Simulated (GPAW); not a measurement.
# Magnetic state of Fe6 on W4 110 from several starts, part 2 of 2

A self-consistent run ends on one state, which hangs on the start. Several orders of Fe6 on W4 110 are started in GPAW and their energies compared.

GPAW 26.7.0; PBE; plane waves with GPAW's PAW setups, scalar-relativistic.

So far. Step 2 (Start 1: ferro ++++++): After 59 cycles the largest moment stands at 2.77 μB.

### Step 3. Order 2, typed as ferri +++++-

An opposed order shows whether the pairs that it reverses prefer unlike signs.

order2.py reads:

```python
import json
import numpy as np
from ase import Atoms
from ase.parallel import paropen, parprint
from gpaw import GPAW

atoms = Atoms(['W', 'W', 'W', 'W', 'Fe', 'Fe', 'Fe', 'Fe', 'Fe', 'Fe'],
    cell=[[1.5825, -2.237993, 0.0],
         [1.5825, 2.237993, 0.0],
         [0.0, 0.0, 28.9943]],
    scaled_positions=[[0.0, 0.0, 0.206937],
         [0.5, 0.5, 0.284113],
         [0.0, 0.0, 0.36129],
         [0.5, 0.5, 0.438466],
         [0.0, 0.0, 0.505782],
         [0.5, 0.5, 0.563238],
         [0.0, 0.0, 0.620694],
         [0.5, 0.5, 0.678151],
         [0.0, 0.0, 0.735607],
         [0.5, 0.5, 0.793063]],
    pbc=True,
    magmoms=[0.0, 0.0, 0.0, 0.0, 2.6, 2.6, 2.6, 2.6, 2.6, -2.6])
atoms.calc = GPAW(mode={'name': 'pw', 'ecut': 450},
    xc='PBE',
    kpts={'size': (18, 18, 1), 'gamma': True},
    occupations={'name': 'fermi-dirac', 'width': 0.05},
    convergence={'density': 1e-05, 'energy': 1e-05},
    maxiter=250,
    mixer={'name': 'pulay', 'beta': 0.03, 'nmaxold': 8, 'weight': 100},
    symmetry={'tolerance': 1e-4},
    txt='order2.txt')
e = atoms.get_potential_energy(force_consistent=True)
res = {'free_energy': e, 'energy_sigma0': atoms.get_potential_energy(), 'fermi_energy': atoms.calc.get_fermi_level()}
res['moments'] = atoms.get_magnetic_moments().tolist()
res['total'] = atoms.get_magnetic_moment()
parprint('site moments (muB):', np.round(res['moments'], 3))
parprint(f"total moment: {res['total']:.3f} muB")
parprint(f'free energy: {e:.6f} eV')
atoms.calc.write('order2.gpw')
with paropen('results.json', 'w') as f:
    json.dump(res, f)
```

Run with:

```bash
$ OMP_NUM_THREADS=1 mpirun -n 8 gpaw python order2.py > order2.log
```

Numbers of over 12 decimals in the logs are rounded to 6 here.

The log of the run:

```text
site moments (muB): [ 3.000e-03 -1.000e-03 -3.000e-03 -8.900e-02  2.107e+00  2.413e+00
  2.377e+00  2.397e+00  2.093e+00 -2.503e+00]
total moment: 8.615 muB
free energy: -95.841054 eV

--- order2.txt ---
Input parameters:
  mode=PW(ecut=450),
  convergence={'density': 1e-05, 'energy': 1e-05},
  kpts=MonkhorstPack(size=(18, 18, 1), gamma=True),
  maxiter=250,
  mixer=Pulay(name='pulay', nmaxold=8, beta=0.03, weight=100, sigma=0.015, g_ss=None),
  occupations=Occupations(name='fermi-dirac', width=0.05),
  symmetry=Symmetry(tolerance=0.0001),
  xc=XC(name='PBE')

Diagonalizing LCAO Hamiltonian
Converting LCAO to pw mode

           Fe

       Fe

           Fe

       Fe

           Fe

       Fe

           W

       W

           W

       W

Atoms  # Å, Bohr magnetons
|   | symbol |        x |        y |         z |    initial magnetic moments |
|---|--------|----------|----------|-----------|-----------------------------|
| 0 |      W | 0.000000 | 0.000000 |  5.999993 | ( 0.0000,  0.0000,  0.0000) |
| 1 |      W | 1.582500 | 0.000000 |  8.237658 | ( 0.0000,  0.0000,  0.0000) |
| 2 |      W | 0.000000 | 0.000000 | 10.475351 | ( 0.0000,  0.0000,  0.0000) |
| 3 |      W | 1.582500 | 0.000000 | 12.713015 | ( 0.0000,  0.0000,  0.0000) |
| 4 |     Fe | 0.000000 | 0.000000 | 14.664795 | ( 0.0000,  0.0000,  2.6000) |
| 5 |     Fe | 1.582500 | 0.000000 | 16.330692 | ( 0.0000,  0.0000,  2.6000) |
| 6 |     Fe | 0.000000 | 0.000000 | 17.996588 | ( 0.0000,  0.0000,  2.6000) |
| 7 |     Fe | 1.582500 | 0.000000 | 19.662514 | ( 0.0000,  0.0000,  2.6000) |
| 8 |     Fe | 0.000000 | 0.000000 | 21.328410 | ( 0.0000,  0.0000,  2.6000) |
| 9 |     Fe | 1.582500 | 0.000000 | 22.994307 | ( 0.0000,  0.0000, -2.6000) |

Unit cell  # Å
| periodic |        x |         y |         z |   lengths |     angles |
|----------|----------|-----------|-----------|-----------|------------|
|      yes | 1.582500 | -2.237993 |  0.000000 |  2.740970 |  90.000000 |
|      yes | 1.582500 |  2.237993 |  0.000000 |  2.740970 |  90.000000 |
|      yes | 0.000000 |  0.000000 | 28.994300 | 28.994300 | 109.471222 |

Number of symmetries: 4

BZ-sampling:
  Number of BZ points: 324
  Number of IBZ points: 91

  Monkhorst-Pack size: [18, 18, 1]
  Monkhorst-Pack shift: [0.027778, 0.027778, 0.0]

Plane wave coefficients: 4510
Cutoff: 450.000000 eV

Spin-components: 2 (collinear spins)
Bands:           73
Projectors:      60
Spin-degeneracy: 1
Datatype:        complex128

Parallelization:
  kpt:    8
  domain: 1
  band:   1

Density:
  Valence electrons: 104.0
  Components: 2
  Grid points: [ 14  14 144]
  Charge: 0.0  # |e|

Potential:
  Grid points: [ 14  14 144]

[... setups left out ...]
Reference energy: -1962803.414220  # eV

eigensolver:
  PPCG
  Converge bands: occupied
  niter=2

density mixing:
  Pulay-Mixer
  Linear mixing parameters: 0.03
  Old densities: 8
  Fourier metric: weight=100, sigma=0.015

occupation numbers:
  Fermi-Dirac:
    width: 0.0500  # eV

poisson solver:
  ecut: 3600.000000  # eV

xc functional:
  name: PBE with 2 nearest neighbor stencil

convergence criteria:
- Maximum integral of absolute [dens]ity change: 1e-05 electrons / valence electron
- Maximum [total energy] change in last 3 cyles: 1e-05 eV / valence electron
- Maximum integral of absolute [eigenst]ate change: 4e-08 eV^2 / valence electron
maximum number of iterations: 250

SCF iterations
|iter     |      energy | eigst |  dens |  magmom |
|---------|-------------|-------|-------|---------|
|iter:   1|       0s | -110.822913 | +0.27 |       | +10.4154|
|iter:   2|      16s | -509.615903 | +1.51 | -0.64 | +10.2588|
|iter:   3|      32s | -141.185671 | +0.70 | -0.17 | +10.2038|
|iter:   4|      48s |  -99.080556 | +0.13 | -0.48 | +10.2002|
|iter:   5|      65s |  -97.380006 | -0.67 | -0.87 | +10.1806|
|iter:   6|      82s |  -97.070089 | -1.32 | -1.04 | +10.1657|
|iter:   7|      98s |  -96.328158 | -1.91 | -1.09 | +10.1333|
|iter:   8|     114s |  -96.263743 | -2.77 | -1.15 | +10.1065|
|iter:   9|     130s |  -95.870193 | -1.97 | -1.17 |  +9.9792|
|iter:  10|     146s |  -95.593969 | -1.64 | -1.26 |  +9.8072|
[... 40 iterations left out ...]
|iter:  51|     707s |  -95.804586c| -7.92c| -4.60 |  +8.6164|
|iter:  52|     713s |  -95.804586c| -8.16c| -4.66 |  +8.6165|
|iter:  53|     720s |  -95.804584c| -8.42c| -4.72 |  +8.6164|
|iter:  54|     728s |  -95.804582c| -8.10c| -4.75 |  +8.6162|
|iter:  55|     736s |  -95.804581c| -8.21c| -4.79 |  +8.6160|
|iter:  56|     746s |  -95.804579c| -8.27c| -4.82 |  +8.6159|
|iter:  57|     754s |  -95.804578c| -8.46c| -4.82 |  +8.6156|
|iter:  58|     762s |  -95.804576c| -8.55c| -4.87 |  +8.6152|
|iter:  59|     771s |  -95.804576c| -8.74c| -4.94 |  +8.6150|
|iter:  60|     777s |  -95.804575c| -8.67c| -5.03c|  +8.6147|

Converged in 60 steps
Energy contributions relative to reference atoms: (reference = -1962803.414220)

Energy contributions:
  Kinetic:          72.893060
  Coulomb:         -71.017736
  Zero:              0.864132
  External:          0.000000
  Xc:              -98.507551
  Entropy:          -0.072959
  Spinorbit:         0.000000
  ----------------------------
  Free energy:     -95.841054
  Extrapolated:    -95.804575

dipole moment: (-46.850851, -0.000000, 0.062724)  # |e|*Ang

Total magnetic moment: (0.000000, 0.000000, 8.614723)

Local magnetic moments
|        x |        y |         z |
|----------|----------|-----------|
| 0.000000 | 0.000000 |  0.003024 |  # W    0
| 0.000000 | 0.000000 | -0.001380 |  # W    1
| 0.000000 | 0.000000 | -0.003164 |  # W    2
| 0.000000 | 0.000000 | -0.089385 |  # W    3
| 0.000000 | 0.000000 |  2.106760 |  # Fe   4
| 0.000000 | 0.000000 |  2.413135 |  # Fe   5
| 0.000000 | 0.000000 |  2.377445 |  # Fe   6
| 0.000000 | 0.000000 |  2.396803 |  # Fe   7
| 0.000000 | 0.000000 |  2.093286 |  # Fe   8
| 0.000000 | 0.000000 | -2.503167 |  # Fe   9

Fermi level: 6.387
Eigenvalues  # (at kpt = [-0.000, -0.000, 0.000])
| band index |      eig [eV] | occ [0-1] |      eig [eV] | occ [0-1] |
|------------|---------------|-----------|---------------|-----------|
|          0 |       -67.590 |     1.000 |       -67.590 |     1.000 |
|        ... |               |           |               |           |
|         45 |         4.899 |     1.000 |         6.048 |     0.999 |
|         46 |         4.967 |     1.000 |         6.300 |     0.851 |
|         47 |         5.004 |     1.000 |         6.398 |     0.445 |
|         48 |         5.033 |     1.000 |         6.469 |     0.162 |
|         49 |         5.033 |     1.000 |         6.697 |     0.002 |
|         50 |         5.115 |     1.000 |         7.010 |     0.000 |
|         51 |         5.368 |     1.000 |         7.084 |     0.000 |
|         52 |         5.378 |     1.000 |         7.108 |     0.000 |
|         53 |         5.477 |     1.000 |         7.121 |     0.000 |
|         54 |         5.715 |     1.000 |         7.196 |     0.000 |
|         55 |         5.835 |     1.000 |         7.233 |     0.000 |
|         56 |         5.857 |     1.000 |         7.389 |     0.000 |
|         57 |         6.055 |     0.999 |         7.500 |     0.000 |
|         58 |         6.614 |     0.011 |         7.501 |     0.000 |
|         59 |         6.682 |     0.003 |         7.530 |     0.000 |
|        ... |               |           |               |           |
|         72 |         9.262 |     0.000 |         9.175 |     0.000 |

No gap
No difference between direct/indirect transitions
```

Elapsed: 14 min, on 8 MPI ranks of Intel Xeon Platinum 8175M at 2.50GHz (Skylake/Cascade Lake), shared host; peak memory 2.9 GiB; 1.8 h of CPU time.

Spin moment in the augmentation sphere by atom:

| atom | spin moment in the augmentation sphere (μB) |
| --- | --- |
| W1 | 0.00 |
| W2 | 0.00 |
| W3 | 0.00 |
| W4 | -0.09 |
| Fe5 | 2.11 |
| Fe6 | 2.41 |
| Fe7 | 2.38 |
| Fe8 | 2.40 |
| Fe9 | 2.09 |
| Fe10 | -2.50 |

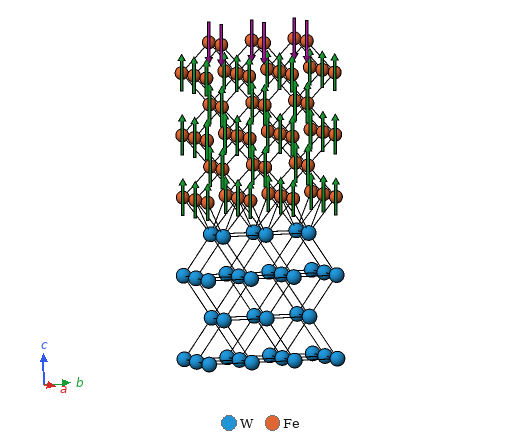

Spin moment in the augmentation sphere as arrows, the longest 2.50 μB. Up and down stand for the sign. Arrows give size and sign along the axis of quantisation, drawn up and down the page. The two directions have two colours. Bonds to atoms that aren't drawn are left out. 2×3×1 cells are drawn. Some periodic images of atoms are drawn too.

This step gave:

```
magnetization : 8.615 μB
final state   : ferrimagnetic
```

It lies 74.3 meV a seeded atom over the first start, and its largest moment is 2.50 μB against 2.77 μB.

### Step 4. Start 3: no spin polarisation

This run holds no moments, which gives a state to set the others against.

nospin.py is the script of step 3 with these lines changed:

```diff
@@ -20,4 +20,3 @@
          [0.5, 0.5, 0.793063]],
-    pbc=True,
-    magmoms=[0.0, 0.0, 0.0, 0.0, 2.6, 2.6, 2.6, 2.6, 2.6, -2.6])
+    pbc=True)
 atoms.calc = GPAW(mode={'name': 'pw', 'ecut': 450},
@@ -30,11 +29,7 @@
     symmetry={'tolerance': 1e-4},
-    txt='order2.txt')
+    txt='nospin.txt')
 e = atoms.get_potential_energy(force_consistent=True)
 res = {'free_energy': e, 'energy_sigma0': atoms.get_potential_energy(), 'fermi_energy': atoms.calc.get_fermi_level()}
-res['moments'] = atoms.get_magnetic_moments().tolist()
-res['total'] = atoms.get_magnetic_moment()
-parprint('site moments (muB):', np.round(res['moments'], 3))
-parprint(f"total moment: {res['total']:.3f} muB")
 parprint(f'free energy: {e:.6f} eV')
-atoms.calc.write('order2.gpw')
+atoms.calc.write('nospin.gpw')
 with paropen('results.json', 'w') as f:
```

Run with:

```bash
$ OMP_NUM_THREADS=1 mpirun -n 8 gpaw python nospin.py > nospin.log
```

The log of the run:

```text
free energy: -93.226209 eV

--- nospin.txt ---
Input parameters:
  mode=PW(ecut=450),
  convergence={'density': 1e-05, 'energy': 1e-05},
  kpts=MonkhorstPack(size=(18, 18, 1), gamma=True),
  maxiter=250,
  mixer=Pulay(name='pulay', nmaxold=8, beta=0.03, weight=100, sigma=0.015, g_ss=None),
  occupations=Occupations(name='fermi-dirac', width=0.05),
  symmetry=Symmetry(tolerance=0.0001),
  xc=XC(name='PBE')

[...]
|        ... |               |           |
|         48 |         5.790 |     2.000 |
|         49 |         5.830 |     1.999 |
|         50 |         5.904 |     1.998 |
|         51 |         5.907 |     1.997 |
[...]
|         61 |         6.811 |     0.000 |
|         62 |         7.002 |     0.000 |
|         63 |         7.456 |     0.000 |
|        ... |               |           |
|         66 |         8.263 |     0.000 |

No gap
No difference between direct/indirect transitions

[key lines of the parts left out:]
Free energy:     -93.226209
Converged in 56 steps
dipole moment: (-46.920536, 0.000000, 0.016701)  # |e|*Ang
Fermi level: 6.239
```

The job ended after 7.8 min (8 MPI ranks; peak memory 2.3 GiB; 62 min of CPU time).

Numbers from this step:

| Quantity | Value |
| --- | --- |
| final state | non-magnetic (no spin polarisation) |

It lies 510 meV a seeded atom over the first start.

### Step 5. Energies of the orders

These are free energies at a smearing of 0.05 eV, so its entropy term is in the differences. They are divided by the number of seeded atoms, so that cells of unlike size compare.

Orders:

| start | final state | typed order kept | energy over the lowest (meV a seeded atom) | largest site moment (μB) | net moment (μB a primitive cell) | mesh matched | CPU time (s) |
| --- | --- | --- | --- | --- | --- | --- | --- |
| ferro ++++++ | ferromagnetic | yes | 0 | 2.772 | 14.24 | yes | 6830 |
| ferri +++++- | ferrimagnetic | yes | 74.33 | 2.503 | 8.615 | yes | 6508 |
| no spin polarisation | non-magnetic | - | 510.1 | 0 | 0 | yes | 3727 |

### Step 6. Results

```yaml
lowest_state_found: ferromagnetic (typed ferro ++++++)
largest_site_moment: 2.77 μB
next_state: ferrimagnetic, 74.3 meV a seeded atom higher
energy_gained_by_spin_polarisation: 510 meV a seeded atom
```

The lowest state found is ferromagnetic, reached from the start ferro ++++++, with moments up to 2.77 μB. The next state costs 74 meV a seeded atom. Only 3 starts are shown; other collinear patterns, canted and longer-period orders are not.

[Logs and program files are shortened in this print: banners, set-up blocks, solver, clock and traceback lines can be left out without a mark of their own.]

[Logs are printed without paths, hosts, clocks, repeated set-up lines and the standing remarks that a program may print on its own settings, such as how far it seeks lower states.]

[Hosts, paths, dates, database ids (printed as entryN), source tags and the programs' standing remarks are cut or masked in the printed files.]

[Where a cell is said to come from a database of computed structures, the database is the Materials Project.]
